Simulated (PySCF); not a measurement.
**Run report: C7H9N, NMR shielding calculation**

- system: C7H9N
- method: GIAO PW91/pcSseg-1 NMR shielding, non-relativistic, gas phase (PySCF 2.14.0)

The geometry comes from this level: GFN2-xTB. It belongs to a series of runs on one base structure; here: PW91/pcSseg-1; guess huckel. Figures and captions count atoms from 1; the log counts them from 0 in places.

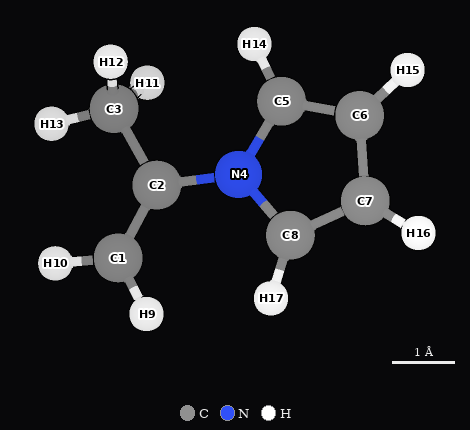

**Figure 1.** The structure (ball-and-stick view, seen at a tilt; atoms are numbered from 1 in the order of the input). Bond lengths as drawn: C–C 1.33 to 1.50 Å, C–H 1.07 to 1.09 Å and C–N 1.37 to 1.40 Å.

### Input file
```
{"job": {"kind": "nmr", "xc": "PW91", "basis": "pcSseg-1", "pop": false, "scf": {"guess": "huckel"}}, "charge": 0, "multiplicity": 1}
C     -1.557523    -0.089221    -1.601620
C     -1.080398    -0.055634    -0.360184
C     -1.997244    -0.076192     0.827568
N      0.285311     0.004348    -0.071672
C      0.842861     0.023557     1.179154
C      2.199151     0.097687     1.061032
C      2.493803     0.126232    -0.319618
C      1.305046     0.067188    -0.983856
H     -0.935353    -0.077627    -2.476663
H     -2.616480    -0.129190    -1.777956
H     -1.857535     0.816451     1.435676
H     -1.805673    -0.950873     1.447695
H     -3.030387    -0.109489     0.495330
H      0.251200    -0.016959     2.070222
H      2.905529     0.128919     1.867036
H      3.468055     0.185067    -0.763568
H      1.122638     0.067768    -2.038487
```

The first line tells a small driver script what to run in PySCF; the rest is the geometry in Å.

Run on 1 CPU thread, shared host.

Launch command:
```bash
OMP_NUM_THREADS=1 python <driver script> task.json out
```

### What the program printed
```
final grid: 137800 points
cycle   1  E = -323.8888631543  dE = -5.362e-01  |g| = 3.294e+00  |ddm| = 5.232e+00
cycle   2  E = -314.6894867687  dE =  9.199e+00  |g| = 5.402e+00  |ddm| = 3.460e+01
cycle   3  E = -326.0680552465  dE = -1.138e+01  |g| = 1.428e+00  |ddm| = 3.449e+01
cycle   4  E = -326.2812476732  dE = -2.132e-01  |g| = 1.327e+00  |ddm| = 2.878e+00
cycle   5  E = -326.6966080833  dE = -4.154e-01  |g| = 2.267e-01  |ddm| = 1.013e+00
cycle   6  E = -326.6927489214  dE =  3.859e-03  |g| = 2.548e-01  |ddm| = 4.819e-01
cycle   7  E = -326.7107641000  dE = -1.802e-02  |g| = 4.360e-02  |ddm| = 2.731e-01
cycle   8  E = -326.7111130154  dE = -3.489e-04  |g| = 2.211e-02  |ddm| = 5.337e-02
cycle   9  E = -326.7112352806  dE = -1.223e-04  |g| = 5.552e-03  |ddm| = 2.601e-02
cycle  10  E = -326.7112423998  dE = -7.119e-06  |g| = 2.502e-03  |ddm| = 7.370e-03
cycle  11  E = -326.7112439585  dE = -1.559e-06  |g| = 3.599e-04  |ddm| = 2.310e-03
cycle  12  E = -326.7112439787  dE = -2.020e-08  |g| = 2.086e-04  |ddm| = 4.322e-04
cycle  13  E = -326.7112439896  dE = -1.094e-08  |g| = 3.937e-05  |ddm| = 2.042e-04
cycle  14  E = -326.7112439899  dE = -2.403e-10  |g| = 2.832e-05  |ddm| = 5.068e-05
converged SCF energy = -326.7112439899

GIAO shielding tensors (ppm)
atom      isotropic    diamagn.    paramagn.     s11        s22        s33       span
  0 C       85.849     254.232    -168.383      1.977    104.631    150.939    148.962
  1 C       37.712     252.460    -214.748    -71.366     59.552    124.949    196.315
  2 C      157.842     248.611     -90.770    140.604    152.701    180.219     39.615
  3 N       51.217     332.196    -280.978    -12.347     10.771    155.228    167.575
  4 C       64.065     251.133    -187.068    -12.711     72.715    132.190    144.901
  5 C       67.255     255.166    -187.912    -13.687     60.035    155.417    169.105
  6 C       65.283     255.443    -190.159    -16.908     56.799    155.960    172.868
  7 C       65.185     250.524    -185.338    -10.431     69.477    136.509    146.940
  8 H       26.588      33.108      -6.520     22.979     25.656     31.130      8.151
  9 H       27.080      30.305      -3.224     24.824     25.764     30.653      5.829
 10 H       29.283      30.044      -0.762     25.202     28.307     34.339      9.137
 11 H       29.248      29.982      -0.734     25.166     28.244     34.335      9.169
 12 H       29.705      28.723       0.982     25.417     29.165     34.533      9.116
 13 H       25.021      33.271      -8.250     20.943     25.161     28.957      8.015
 14 H       25.405      32.034      -6.628     23.293     26.070     26.853      3.560
 15 H       25.255      31.949      -6.693     23.129     26.042     26.595      3.466
 16 H       24.501      33.393      -8.892     20.228     25.475     27.801      7.573
```

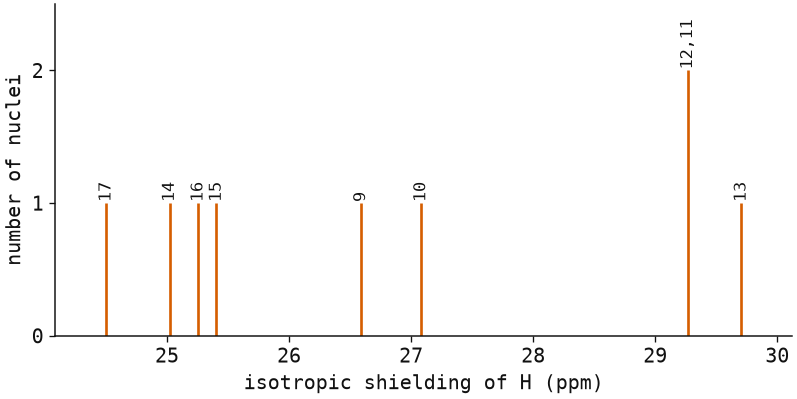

**Figure 2.** Isotropic shieldings of the hydrogen nuclei in this fixed geometry, labelled by atom number; shielding grows to the right, so chemical shift grows to the left. The least shielded is H17 (24.5 ppm), the most shielded H13 (29.7 ppm).

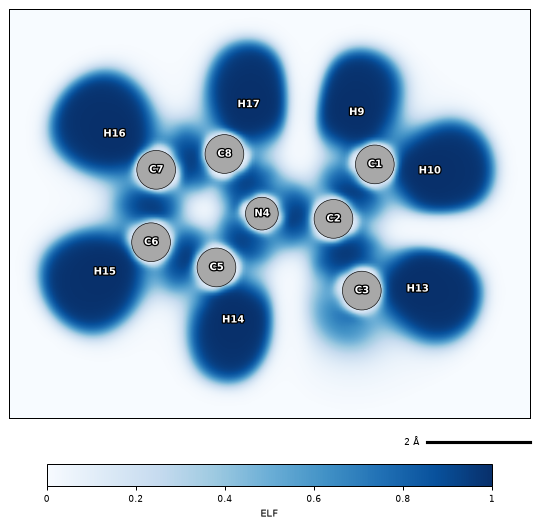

**Figure 3.** Electron localisation function on the plane of atoms C6, C7 and C8. Grey discs, where drawn, cover atomic cores. Atoms in the plane: C, N and H. C–C (1.33 Å): the ELF peaks at about 0.95 between the atoms; a double or triple bond. C–N (1.37 Å): the ELF peaks at about 0.90 between the atoms, which marks localised, shared-pair bonding. C–C (1.41 Å): the ELF peaks at about 0.95 between the atoms, which marks localised, shared-pair bonding. C–C (1.50 Å): the ELF peaks at about 0.95 between the atoms (a covalent bond).

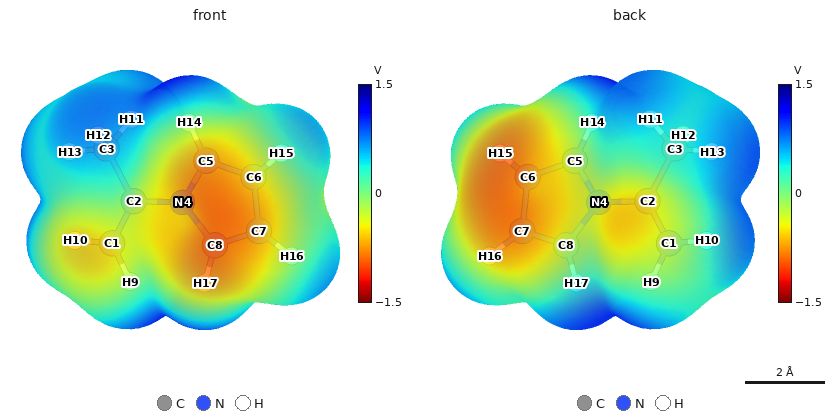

**Figure 4.** The electrostatic potential painted on the density surface at 0.002 e/bohr³, seen at a tilt and from behind; the colour scale runs from red (negative) to blue (positive).

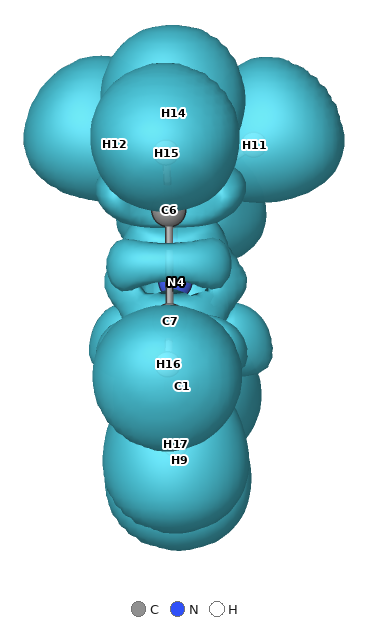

**Figure 5.** Isosurface of the ELF at 0.75 (cyan), seen at an oblique angle. Only the valence region is drawn (cores and ρ < 0.01 e/Å³ removed). Values along the shortest contacts: C–C (1.33 Å): the ELF peaks at about 0.95 between the atoms; a multiple bond by its length, whose ELF region spreads away from the axis. C–N (1.37 Å): the ELF peaks at about 0.90 between the atoms, which marks a shared electron pair.

### Results in brief

| quantity | value |
| --- | --- |
| outcome | converged |
| total energy | −326.711244 hartree |
| HOMO | −5.23 eV |
| LUMO | −1.32 eV |
| dipole moment | 1.35 D |
| isotropic shielding, C | 37.7 to 157.8 ppm |
| isotropic shielding, N | 51.2 ppm |
| isotropic shielding, H | 24.5 to 29.7 ppm |
| wall time | 46 s |
| peak memory | 0.77 GiB |

### Remarks

Settings chosen away from the usual ones: PW91/pcSseg-1; guess huckel.

Hardware: one thread of Arm Neoverse V1. The machine was shared with other jobs.
